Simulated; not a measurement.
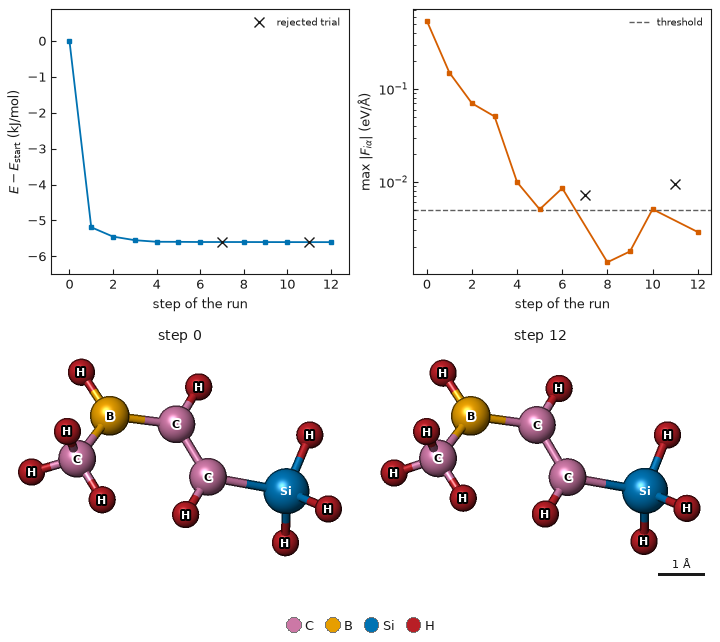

First and last geometry of a relaxation of C3H9BSi, with the history of the run. Style: ball-and-stick. Shown at a tilt.

The start comes from PBE-D4/def2-SVP.

These are results of RKS PBE0-D4/def2-TZVP, not measurements. Set-up: force threshold 0.005 eV/Å; at most 150 steps.

**Read the history and describe the run.**

It converged. An H atom moves most after the best rigid fit: 0.068 Å. By element the largest moves are H 0.068 Å, Si 0.030 Å, B 0.023 Å, C 0.021 Å. Among the contacts that change: B–H 1.225 → 1.203 Å, C–C 1.363 → 1.344 Å, H–Si 1.507 → 1.488 Å, C–Si 1.883 → 1.865 Å. After 10 accepted moves (12 points after the start) the energy has fallen by 5.60 kJ/mol. The largest force component goes from 0.54 to 0.0029 eV/Å. The line search rejected the trial steps at points 7, 11 of the run, counted from 0. The forces were under the threshold at step 8 (counted from 0), but the run went on from there.

Run time: the PBE0-D4/def2-TZVP relaxation behind this (14 atoms in its input) needed 59 s of wall time on 4 threads of Arm Neoverse V1. The command was `dft run in.yaml --threads 4 --pin off --events-out ev --progress --plain --max-ram 10444MiB`. The host was shared with other jobs. The program was a development build.
